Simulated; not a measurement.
AcI: space group P6_3/mmc (No. 194), a = 3.952 Å, b = 3.952 Å, c = 10.089 Å, α = 90.00°, β = 90.00°, γ = 120.00°. Source: the geometry relaxed at fixed volume with DFT LDA, scalar-relativistic, plane waves, PAW; the starting structure was generated, so it need not be a known form of this composition. Forms under 0.4 % of the area are left out.

**What shape follows from the Bravais–Friedel–Donnay–Harker rule?**

The forms computed, by share of the surface:

```json
{"form": "{002}", "faces": "2", "d (Å)": "5.044", "share of area (%)": "36.6"}
{"form": "{100}", "faces": "6", "d (Å)": "3.423", "share of area (%)": "31.8"}
{"form": "{101}", "faces": "12", "d (Å)": "3.241", "share of area (%)": "31.6"}
```

Widths along a, b and c stand as 1.00 : 1.00 : 0.59.

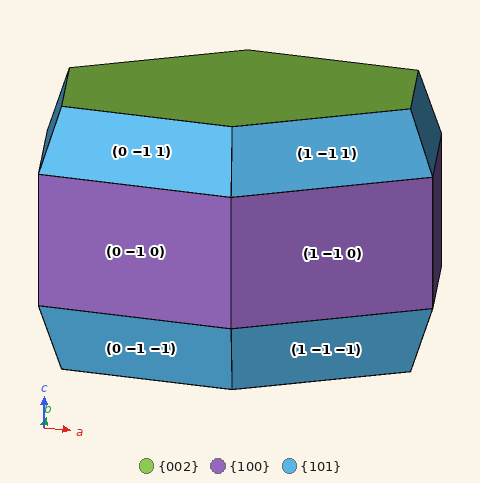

The computed shape, faces indexed. The rule is geometric and ignores bonding and growth conditions.

Cost: the LDA fixed-volume relaxation behind this (4 atoms in its input) needed 56 s (wall time) on 4 threads of Arm Neoverse N1. The host was shared with other jobs. The program was a development build.
